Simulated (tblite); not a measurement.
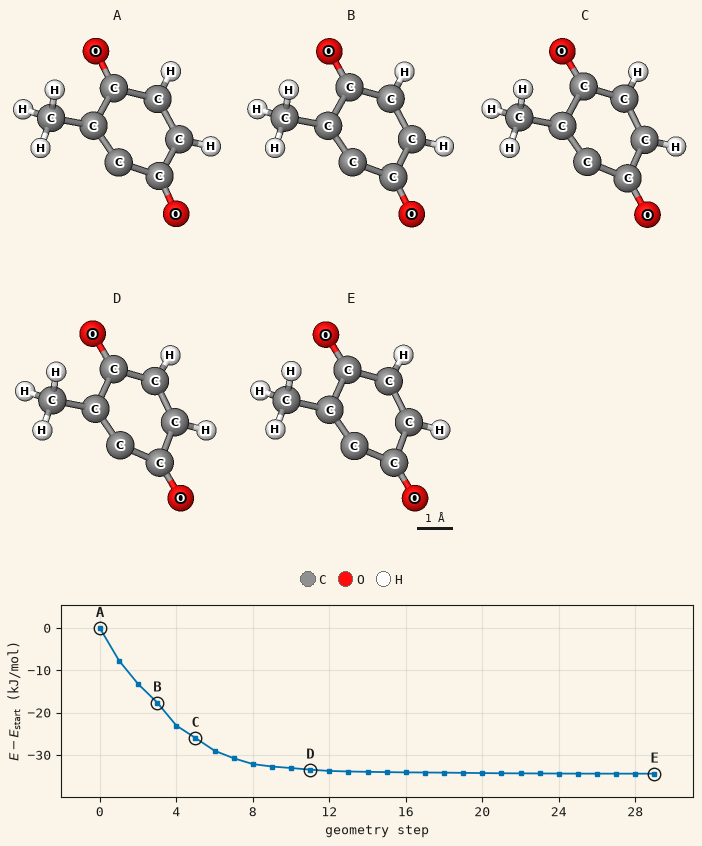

Frames of a relaxation of C7H5O2 (multiplicity 2), marked on the history of the run. The picture is a ball-and-stick view, seen from a free direction.

Level of theory: GFN2-xTB geometry optimisation, gas phase in tblite. 

Question: What happens along the run?

Answer: The largest move after the best rigid fit is that of an O atom, 0.17 Å. By element the largest moves are O 0.17 Å, H 0.16 Å, C 0.15 Å. Among the contacts that change: C–C 1.511 → 1.424 Å, C–C 1.420 → 1.387 Å, C–C 1.507 → 1.539 Å, C–C 1.311 → 1.295 Å. Among the angles between lasting bonds that change: C–C–O 122.6° → 136.2°, C–C–C 112.4° → 100.5°, C–C–C 118.9° → 128.5°. Over 29 geometry steps the energy falls by 34.4 kJ/mol. Cost: 0.19 s on 1 thread of Arm Neoverse V1, with other jobs on the host. From step 0 to 3: a C atom moves most (0.07 Å), energy −17.6 kJ/mol. From step 3 to 5: an H atom moves most (0.06 Å), energy −8.37 kJ/mol. From step 5 to 11: an H atom moves most (0.07 Å), energy −7.50 kJ/mol. From step 11 to 29: an H atom moves most (0.05 Å), energy −0.94 kJ/mol.

```
step  E − E(0), kJ/mol
   0              0.00
   1             -7.67
   2            -13.21
   3            -17.60
   4            -23.04
   5            -25.97
   6            -28.99
   7            -30.77
   8            -32.14
   9            -32.72
  10            -33.08
  11            -33.47
  12            -33.76
  13            -33.90
  14            -33.97
  15            -34.05
  16            -34.10
  17            -34.13
  18            -34.17
  19            -34.22
  20            -34.27
  21            -34.31
  22            -34.34
  23            -34.36
  24            -34.38
  25            -34.40
  26            -34.40
  27            -34.41
  28            -34.41
  29            -34.41
```
